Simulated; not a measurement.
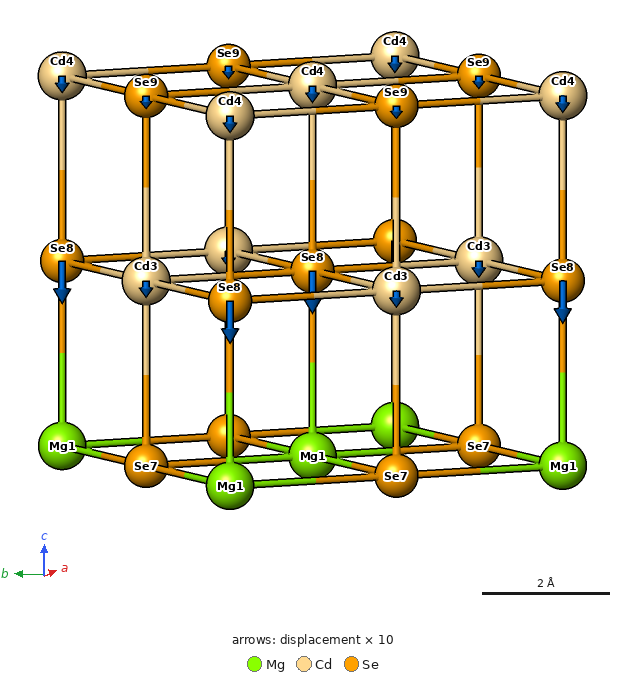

This is a relaxation of solid MgCd₅Se₆ (a generated structure, set up in P4/mmm) (coarse preliminary run). The starting structure is drawn; blue arrows show the displacements (the part carried along by the change of the cell is left out), magnified 10 times.

A ball-and-stick model of the atoms within 5.8 Å of the atom that moves most (axes of the cell of the calculation), seen from a free direction.

The calculation used DFT PBE, scalar-relativistic, plane waves, PAW.

Input
```yaml
crystal:
  lattice:
    - [4.16497413, 0.0, 0.0]
    - [0.0, 4.16497413, 0.0]
    - [0.0, 0.0, 17.6704887]
  atoms:
    - { symbol: Mg, position: [0.5, 0.5, 0.0] }
    - { symbol: Cd, position: [0.0, 0.0, 0.83333333] }
    - { symbol: Cd, position: [0.0, 0.0, 0.16666667] }
    - { symbol: Cd, position: [0.5, 0.5, 0.33333333] }
    - { symbol: Cd, position: [0.0, 0.0, 0.5] }
    - { symbol: Cd, position: [0.5, 0.5, 0.66666667] }
    - { symbol: Se, position: [0.0, 0.0, 0.0] }
    - { symbol: Se, position: [0.5, 0.5, 0.16666667] }
    - { symbol: Se, position: [0.0, 0.0, 0.33333333] }
    - { symbol: Se, position: [0.5, 0.5, 0.5] }
    - { symbol: Se, position: [0.0, 0.0, 0.66666667] }
    - { symbol: Se, position: [0.5, 0.5, 0.83333333] }
basis:
  ecutwfc: 420
kpoints:
  mp_grid: { grid: [4, 4, 1] }
hamiltonian:
  xc: pbe
scf:
  occupations: { method: gaussian, width: 0.1 }
  lower_state_search: "off"
output:
  forces: true
  stress: true
  eigenvalues: true
relax:
  adjacent_minimum: "off"
  f_tol: 0.04
  max_steps: 70
  cell: { stress_tol: 0.4 }
```

Command:
```bash
dft run input.yaml --threads 1 --pin off --max-ram 2560MiB --backend cpu --events-out ev --progress --plain --runs-dir out
```

Atoms of which element are displaced furthest, and by how much?

Selenium: up to 0.070 Å, against 0.028 Å for cadmium.

What happened in the run?

The energy falls by 0.437 eV per cell of the calculation in 3 accepted moves (4 points after the start). Largest force component: 0.16 eV/Å at the start, 0.012 eV/Å at the end. Pressure: −4.46 GPa at the start and −0.05 GPa at the end. The SCF was repeated once at an unchanged geometry on a basis and grid sized afresh for the cell, which shifted the energy by 5.6 meV per cell of the calculation at most. The largest moves relative to the cell, 0.070 Å, are those of Se8 and Se12. Se8 goes along −c. Largest moves by element: Se 0.070 Å, Cd 0.028 Å. Mg stays in place. The volume changes by −8.9 %, with a = b 4.165 → 4.040 Å (−3.0 %), c 17.670 → 17.110 Å (−3.2 %). Some distances before and after: Mg1–Se8 2.945 → 2.782 Å, Cd3–Se7 2.945 → 2.824 Å, Mg1–Se7 2.945 → 2.857 Å, Cd3–Se8 2.945 → 2.857 Å. The space group stays P4/mmm (No. 123).

Limits of the set-up: the k-point mesh may be coarse for a cell with partly filled bands.

The PBE cell relaxation behind this (12 atoms in its input) needed 50 s of wall time on one thread of Intel Xeon Platinum 8375C (Ice Lake), with a peak memory of 0.69 GiB. The host was shared, and the program was a development build.
